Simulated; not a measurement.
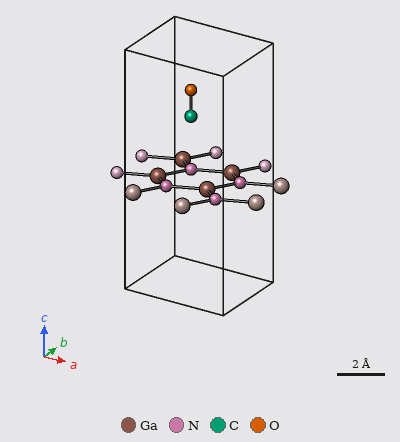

Fig. 1: The input geometry (ball-and-stick view of the cell of the calculation, with the vacuum cut short, seen slightly off an axis; neighbours outside the cell are drawn fainter). An atom can appear more than once, as a periodic image. Near neighbours in the periodic cell (some may lie outside the picture): Ga has 3 N at 1.85 Å; N has 3 Ga at 1.85 Å; C has 1 O at 1.15 Å; O has 1 C at 1.15 Å.

**Run report: Ga₄CN₄O, geometry relaxation (part 1 of 3)**

The run: geometry relaxation of Ga₄CN₄O (slab, 10 atoms in the cell). Method and program: DFT PBE+D3(BJ), scalar-relativistic, plane waves, PAW, PAW set soft_1, no spin polarisation.

The input holds or restrains some coordinates. Forces given for the steps count only the free coordinates.

Input:
```yaml
crystal:
  lattice:
    - [6.4131455964, 0.0, 0.0]
    - [-3.2065727982, 5.5539470046, 0.0]
    - [0.0, 0.0, 16.65]
  atoms:
    - { symbol: Ga, position: [0.1666666667, 0.3333333333, 0.2402402402] }
    - { symbol: Ga, position: [0.1666666667, 0.8333333333, 0.2402402402] }
    - { symbol: Ga, position: [0.6666666667, 0.3333333333, 0.2402402402] }
    - { symbol: Ga, position: [0.6666666667, 0.8333333333, 0.2402402402] }
    - { symbol: "N", position: [0.3333333333, 0.1666666667, 0.2402402402] }
    - { symbol: "N", position: [0.3333333333, 0.6666666667, 0.2402402402] }
    - { symbol: "N", position: [0.8333333333, 0.1666666667, 0.2402402402] }
    - { symbol: "N", position: [0.8333333333, 0.6666666667, 0.2402402402] }
    - { symbol: C, position: [0.3333333333, 0.6666666667, 0.3795795796] }
    - { symbol: O, position: [0.3333333333, 0.6666666667, 0.4486486486] }
basis:
  ecutwfc: 420
kpoints:
  mp_grid: { grid: [6, 6, 1] }
hamiltonian:
  xc: pbe
  pseudopotentials: { kind: paw, paw: { folder: soft_1 } }
  dispersion: d3bj
scf:
  occupations: { method: gaussian, width: 0.05 }
output:
  forces: true
  eigenvalues: true
  write_density: true
  write_potential: true
  elf: true
  volumetric_format: npy
relax:
  adjacent_minimum: "off"
  f_tol: 0.025
  max_steps: 16
  constraints: [{ sites: [0, 1, 2, 3, 4, 5, 6, 7] }, { sites: [8, 9], fix: xy }]
efield:
  axis: 3
  dipole_correction: true
  ramp_width: 0.04
```

Machine: 1 thread of Arm Neoverse V2, 24 GiB of memory available, shared host.

Command:
```bash
dft run input.yaml --threads 1 --pin off --max-ram 3072MiB --backend cpu --events-out ev --progress --plain --runs-dir out
```

What the program printed:
```
Engine: dft, aarch64-unknown-linux-gnu
Pseudopotentials: kind: paw
Pseudopotential: Ga, paw, valence charge 13, recommended cutoff 420 eV (normal), [file]
Pseudopotential: N, paw, valence charge 5, recommended cutoff 420 eV (normal), [file]
Pseudopotential: C, paw, valence charge 4, recommended cutoff 420 eV (normal), [file]
Pseudopotential: O, paw, valence charge 6, recommended cutoff 420 eV (normal), [file]
Functional definition: PBE
  parameter kappa = 0.804
  parameter beta = 0.06672455060314922
  exchange = pbe_x(kappa = kappa, mu = beta*pi^2/3)
  correlation = pbe_c(beta = beta)
Crystal: 10 atoms, lattice volume = 593.044 Å³
Basis set: ecut = 420 eV, 11695 PW (Γ), exchange–correlation on 90×90×240 points (8 copies of the dense FFT grid, shifted against one another)
Bands: 51, of which v1, the nominal top of the filled ones, is band 41 counted from 1 (40 counted from 0)
Symmetry: 6 space group operations
Space group: P3m1 (ITA 156), of the structure as read, at distance tolerance 8.4e-5 Å
k-points: 7 of 36 (time reversal used)
Non-local potential: Ga, projectors of the file, l = 0: 2, l = 1: 2, l = 2: 3, l = 3: 1
Non-local potential: N, projectors of the file, l = 0: 2, l = 1: 2, l = 2: 1
Non-local potential: C, projectors of the file, l = 0: 2, l = 1: 2, l = 2: 1
Non-local potential: O, projectors of the file, l = 0: 2, l = 1: 2, l = 2: 1
PAW form: soft (Blöchl's): semilocal exchange-correlation on the pseudo side does not see the compensation charge
PAW one-centre angular grid: Ga, 590 points (default); XC on 64 Gauss nodes
PAW one-centre angular grid: N, 110 points (default); XC on 64 Gauss nodes
PAW one-centre angular grid: C, 110 points (default); XC on 64 Gauss nodes
PAW one-centre angular grid: O, 110 points (default); XC on 64 Gauss nodes
Initial wavefunctions: pseudopotential atomic-orbital guess
Functional: x = pbe(κ = 0.804, μ = 0.2195149727645171), c = pbe(β = 0.06672455060314922)
SCF iter   1: F=—  HF=-17497.325477 eV  |F-HF|=—  |Δ(HF+E_count)|=         —  Δρ=7.75e-2  dr2=4.40e1  ethr=3.10e-3  p=-0.000 e·Å  D=-4.89e-6 V/Å  ΔV_dip=0.00 eV  dr2_dipole=4.39e-5  V_vac-E_F(+/−)=7.62/7.62 eV  ⟨swp⟩=8.0  Hψ=1533  notcnv=0  defer=2
efield: sawtooth ramp at fractional position 0.8244 (placed from the atoms, in the widest stretch of the axis that holds none; the zero of the levels goes with the place), width 0.0400; the density the first Hamiltonian is built on has a dipole p = -0.000 e·Å; the dipole correction subtracts the counter field D = -4.89e-6 V/Å, which shifts the + side's vacuum level by +0.00 eV against the − side's; the planar-averaged density in the ramp window peaks in size at 5.5e-6 e/Å³
preconditioner: auto → Resta (q_TF=auto, 1.962 Å⁻¹)  ε∞=1.9  [insulator: Δε(μ)=3.310 eV  Ē_g=14.948 eV  σ=0.050 eV  W_gap=1.00  n_scr=70 (ndim 8)  ℏωp=13.8 eV  f_vac=0.677  D(μ)=0.00/eV (n_scr^D=0)  ε∞_Penn≈1.9  vacuum switching on, ρ_ref=1.6e-2 e/Å³]
SCF iter   2: F=—  HF=-17486.691256 eV  |F-HF|=—  |Δ(HF+E_count)|=    1.06e1  Δρ=4.07e-2  dr2=6.42e0  ethr=3.10e-3  p=-0.039 e·Å  D=-1.19e-2 V/Å  ΔV_dip=0.20 eV  dr2_dipole=5.17e-3  V_vac-E_F(+/−)=4.24/4.04 eV  ⟨swp⟩=3.9  Hψ=924  notcnv=0  defer=24
SCF iter   3: F=—  HF=-17485.200770 eV  |F-HF|=—  |Δ(HF+E_count)|=    1.49e0  Δρ=1.28e-2  dr2=6.54e-1  ethr=3.10e-3  p=0.010 e·Å  D=3.09e-3 V/Å  ΔV_dip=-0.05 eV  dr2_dipole=1.07e-5  V_vac-E_F(+/−)=4.60/4.65 eV  ⟨swp⟩=3.4  Hψ=767  notcnv=0  defer=19
SCF iter   4: F=—  HF=-17485.172152 eV  |F-HF|=—  |Δ(HF+E_count)|=   2.86e-2  Δρ=8.44e-3  dr2=3.88e-1  ethr=7.98e-4  p=-0.033 e·Å  D=-1.02e-2 V/Å  ΔV_dip=0.17 eV  dr2_dipole=4.02e-3  V_vac-E_F(+/−)=4.22/4.05 eV  ⟨swp⟩=3.0  Hψ=766  notcnv=0  defer=19
SCF iter   5: F=—  HF=-17485.096102 eV  |F-HF|=—  |Δ(HF+E_count)|=   7.61e-2  Δρ=1.94e-3  dr2=2.41e-2  ethr=4.73e-4  p=0.011 e·Å  D=3.47e-3 V/Å  ΔV_dip=-0.06 eV  dr2_dipole=1.16e-3  V_vac-E_F(+/−)=3.89/3.95 eV  ⟨swp⟩=3.7  Hψ=760  notcnv=0  defer=20
SCF iter   6: F=—  HF=-17485.091204 eV  |F-HF|=—  |Δ(HF+E_count)|=   4.90e-3  Δρ=5.41e-4  dr2=9.33e-4  ethr=2.94e-5  p=-0.008 e·Å  D=-2.42e-3 V/Å  ΔV_dip=0.04 eV  dr2_dipole=2.43e-5  V_vac-E_F(+/−)=4.01/3.96 eV  ⟨swp⟩=2.0  Hψ=731  notcnv=0  defer=20
SCF iter   7: F=—  HF=-17485.091539 eV  |F-HF|=—  |Δ(HF+E_count)|=   3.34e-4  Δρ=2.46e-4  dr2=3.53e-4  ethr=1.14e-6  p=-0.013 e·Å  D=-3.97e-3 V/Å  ΔV_dip=0.07 eV  dr2_dipole=2.15e-12  V_vac-E_F(+/−)=4.03/3.96 eV  ⟨swp⟩=3.0  Hψ=633  notcnv=0  defer=20
SCF iter   8: F=—  HF=-17485.091626 eV  |F-HF|=—  |Δ(HF+E_count)|=   8.75e-5  Δρ=1.04e-4  dr2=8.20e-5  ethr=4.31e-7  p=-0.014 e·Å  D=-4.20e-3 V/Å  ΔV_dip=0.07 eV  dr2_dipole=1.16e-8  V_vac-E_F(+/−)=4.04/3.97 eV  ⟨swp⟩=2.0  Hψ=536  notcnv=0  defer=20
SCF iter   9: F=-17485.091635 eV  HF=-17485.091630 eV  |F-HF|=4.99e-6  |Δ(HF+E_count)|=   3.71e-6  Δρ=3.12e-5  dr2=3.99e-6  ethr=1.91e-8  p=-0.014 e·Å  D=-4.27e-3 V/Å  ΔV_dip=0.07 eV  dr2_dipole=1.59e-8  V_vac-E_F(+/−)=4.03/3.96 eV  ⟨swp⟩=20.3  Hψ=3581  notcnv=0
SCF 1 converged in 9 iterations: F = -17485.091635 eV  dr2 = 3.99e-6
  greatest PAW one-centre occupation: 0.996 electrons in one spin orbital (limit 2), on the Ga atom at site 2 (counted from 0), in its partial waves of l = 2
relax step   1: F+E_penalty+E_count = -17485.09163488 eV  Δ(F+E_penalty+E_count) = +0.000e0 eV  max|allowed force component| = 4.004e0 eV/Å  Δτ_max = 0.0000 Å  (9 SCF iters, dr2 threshold 1.56e-5 eV, accepted)
Initial density: handed on by an earlier stage of this run
Initial wavefunctions: those handed on with the density
iter 1 solved again at ethr=3.75e-4 eV; its pass at ethr=3.10e-3 eV (dr2=3.07e-1 eV) is discarded
SCF iter   1: F=—  HF=-17485.624007 eV  |F-HF|=—  |Δ(HF+E_count)|=         —  Δρ=1.41e-2  dr2=3.20e-1  ethr=3.75e-4  p=-0.014 e·Å  D=-4.27e-3 V/Å  ΔV_dip=0.07 eV  dr2_dipole=3.37e-5  V_vac-E_F(+/−)=4.20/4.13 eV  ⟨swp⟩=1.3  Hψ=1462  notcnv=0  defer=17
efield: sawtooth ramp at fractional position 0.8244 (handed on by an earlier solve), width 0.0400; the density the first Hamiltonian is built on has a dipole p = -0.014 e·Å; the dipole correction subtracts the counter field D = -4.27e-3 V/Å, which shifts the + side's vacuum level by +0.07 eV against the − side's; the planar-averaged density in the ramp window peaks in size at 5.0e-6 e/Å³
preconditioner: auto → Resta (q_TF=auto, 1.962 Å⁻¹)  ε∞=1.9  [insulator: Δε(μ)=2.113 eV  Ē_g=14.490 eV  σ=0.050 eV  W_gap=1.00  n_scr=70 (ndim 8)  ℏωp=13.8 eV  f_vac=0.707  D(μ)=0.00/eV (n_scr^D=0)  ε∞_Penn≈1.9  vacuum switching on, ρ_ref=1.5e-2 e/Å³]
SCF iter   2: F=—  HF=-17485.600539 eV  |F-HF|=—  |Δ(HF+E_count)|=   2.35e-2  Δρ=7.34e-3  dr2=1.06e-1  ethr=3.75e-4  p=-0.021 e·Å  D=-6.38e-3 V/Å  ΔV_dip=0.11 eV  dr2_dipole=1.53e-3  V_vac-E_F(+/−)=4.22/4.11 eV  ⟨swp⟩=2.0  Hψ=649  notcnv=0  defer=17
SCF iter   3: F=—  HF=-17485.599243 eV  |F-HF|=—  |Δ(HF+E_count)|=   1.30e-3  Δρ=4.15e-3  dr2=6.15e-2  ethr=1.29e-4  p=0.024 e·Å  D=7.27e-3 V/Å  ΔV_dip=-0.12 eV  dr2_dipole=7.48e-4  V_vac-E_F(+/−)=3.97/4.09 eV  ⟨swp⟩=3.0  Hψ=750  notcnv=0  defer=25
SCF iter   4: F=—  HF=-17485.589757 eV  |F-HF|=—  |Δ(HF+E_count)|=   9.49e-3  Δρ=3.23e-4  dr2=2.83e-4  ethr=7.50e-5  p=0.014 e·Å  D=4.35e-3 V/Å  ΔV_dip=-0.07 eV  dr2_dipole=1.69e-6  V_vac-E_F(+/−)=4.01/4.08 eV  ⟨swp⟩=2.0  Hψ=645  notcnv=0  defer=25
SCF iter   5: F=—  HF=-17485.589827 eV  |F-HF|=—  |Δ(HF+E_count)|=   6.98e-5  Δρ=1.80e-4  dr2=2.02e-4  ethr=3.45e-7  p=0.013 e·Å  D=3.98e-3 V/Å  ΔV_dip=-0.07 eV  dr2_dipole=1.22e-7  V_vac-E_F(+/−)=4.01/4.07 eV  ⟨swp⟩=2.3  Hψ=610  notcnv=0  defer=25
SCF iter   6: F=-17485.589780 eV  HF=-17485.589788 eV  |F-HF|=8.04e-6  |Δ(HF+E_count)|=   3.83e-5  Δρ=4.60e-5  dr2=1.15e-5  ethr=1.22e-7  p=0.013 e·Å  D=3.87e-3 V/Å  ΔV_dip=-0.06 eV  dr2_dipole=1.26e-8  V_vac-E_F(+/−)=4.01/4.08 eV  ⟨swp⟩=16.4  Hψ=3480  notcnv=0
SCF 2 converged in 6 iterations: F = -17485.589780 eV  dr2 = 1.15e-5
[... from here on the iterations of each SCF are left out, up to the last one ...]
relax step   2: F+E_penalty+E_count = -17485.58978032 eV  Δ(F+E_penalty+E_count) = -4.981e-1 eV  max|allowed force component| = 1.064e0 eV/Å  Δτ_max = 0.1978 Å  (6 SCF iters, dr2 threshold 1.00e-4 eV, accepted)
efield: sawtooth ramp at fractional position 0.8244 (handed on by an earlier solve), width 0.0400; the density the first Hamiltonian is built on has a dipole p = 0.013 e·Å; the dipole correction subtracts the counter field D = 3.87e-3 V/Å, which shifts the + side's vacuum level by -0.06 eV against the − side's; the planar-averaged density in the ramp window peaks in size at 4.9e-6 e/Å³
preconditioner: auto → Resta (q_TF=auto, 1.962 Å⁻¹)  ε∞=1.9  [insulator: Δε(μ)=2.203 eV  Ē_g=14.440 eV  σ=0.050 eV  W_gap=1.00  n_scr=70 (ndim 8)  ℏωp=13.8 eV  f_vac=0.706  D(μ)=0.00/eV (n_scr^D=0)  ε∞_Penn≈1.9  vacuum switching on, ρ_ref=1.5e-2 e/Å³]
SCF 3 converged in 6 iterations: F = -17485.888179 eV  dr2 = 1.17e-5
relax step   3: F+E_penalty+E_count = -17485.88817915 eV  Δ(F+E_penalty+E_count) = -2.984e-1 eV  max|allowed force component| = 6.249e-1 eV/Å  Δτ_max = 0.1953 Å  (6 SCF iters, dr2 threshold 7.07e-5 eV, accepted)
efield: sawtooth ramp at fractional position 0.8244 (handed on by an earlier solve), width 0.0400; the density the first Hamiltonian is built on has a dipole p = 0.022 e·Å; the dipole correction subtracts the counter field D = 6.72e-3 V/Å, which shifts the + side's vacuum level by -0.11 eV against the − side's; the planar-averaged density in the ramp window peaks in size at 4.9e-6 e/Å³
preconditioner: auto → Resta (q_TF=auto, 1.962 Å⁻¹)  ε∞=1.9  [insulator: Δε(μ)=2.236 eV  Ē_g=14.405 eV  σ=0.050 eV  W_gap=1.00  n_scr=70 (ndim 8)  ℏωp=13.8 eV  f_vac=0.704  D(μ)=0.00/eV (n_scr^D=0)  ε∞_Penn≈1.9  vacuum switching on, ρ_ref=1.5e-2 e/Å³]
SCF 4 converged in 6 iterations: F = -17486.063430 eV  dr2 = 5.93e-6
relax step   4: F+E_penalty+E_count = -17486.06342975 eV  Δ(F+E_penalty+E_count) = -1.753e-1 eV  max|allowed force component| = 3.768e-1 eV/Å  Δτ_max = 0.1950 Å  (6 SCF iters, dr2 threshold 2.76e-5 eV, accepted)
efield: sawtooth ramp at fractional position 0.8244 (handed on by an earlier solve), width 0.0400; the density the first Hamiltonian is built on has a dipole p = 0.028 e·Å; the dipole correction subtracts the counter field D = 8.54e-3 V/Å, which shifts the + side's vacuum level by -0.14 eV against the − side's; the planar-averaged density in the ramp window peaks in size at 5.0e-6 e/Å³
preconditioner: auto → Resta (q_TF=auto, 1.962 Å⁻¹)  ε∞=1.9  [insulator: Δε(μ)=2.241 eV  Ē_g=14.379 eV  σ=0.050 eV  W_gap=1.00  n_scr=70 (ndim 8)  ℏωp=13.8 eV  f_vac=0.702  D(μ)=0.00/eV (n_scr^D=0)  ε∞_Penn≈1.9  vacuum switching on, ρ_ref=1.5e-2 e/Å³]
SCF 5 converged in 6 iterations: F = -17486.161976 eV  dr2 = 2.36e-6
relax step   5: F+E_penalty+E_count = -17486.16197591 eV  Δ(F+E_penalty+E_count) = -9.855e-2 eV  max|allowed force component| = 1.946e-1 eV/Å  Δτ_max = 0.1934 Å  (6 SCF iters, dr2 threshold 4.90e-5 eV, accepted)
efield: sawtooth ramp at fractional position 0.8244 (handed on by an earlier solve), width 0.0400; the density the first Hamiltonian is built on has a dipole p = 0.032 e·Å; the dipole correction subtracts the counter field D = 9.67e-3 V/Å, which shifts the + side's vacuum level by -0.16 eV against the − side's; the planar-averaged density in the ramp window peaks in size at 4.9e-6 e/Å³
preconditioner: auto → Resta (q_TF=auto, 1.962 Å⁻¹)  ε∞=1.9  [insulator: Δε(μ)=2.236 eV  Ē_g=14.362 eV  σ=0.050 eV  W_gap=1.00  n_scr=70 (ndim 8)  ℏωp=13.8 eV  f_vac=0.700  D(μ)=0.00/eV (n_scr^D=0)  ε∞_Penn≈1.9  vacuum switching on, ρ_ref=1.5e-2 e/Å³]
SCF 6 converged in 6 iterations: F = -17486.216089 eV  dr2 = 3.42e-6
relax step   6: F+E_penalty+E_count = -17486.21608930 eV  Δ(F+E_penalty+E_count) = -5.411e-2 eV  max|allowed force component| = 1.153e-1 eV/Å  Δτ_max = 0.2000 Å  (6 SCF iters, dr2 threshold 1.01e-5 eV, accepted)
efield: sawtooth ramp at fractional position 0.8244 (handed on by an earlier solve), width 0.0400; the density the first Hamiltonian is built on has a dipole p = 0.034 e·Å; the dipole correction subtracts the counter field D = 1.05e-2 V/Å, which shifts the + side's vacuum level by -0.17 eV against the − side's; the planar-averaged density in the ramp window peaks in size at 5.0e-6 e/Å³
preconditioner: auto → Resta (q_TF=auto, 1.962 Å⁻¹)  ε∞=1.9  [insulator: Δε(μ)=2.227 eV  Ē_g=14.345 eV  σ=0.050 eV  W_gap=1.00  n_scr=70 (ndim 8)  ℏωp=13.8 eV  f_vac=0.699  D(μ)=0.00/eV (n_scr^D=0)  ε∞_Penn≈1.9  vacuum switching on, ρ_ref=1.5e-2 e/Å³]
SCF 7 converged in 7 iterations: F = -17486.241149 eV  dr2 = 2.20e-6
```
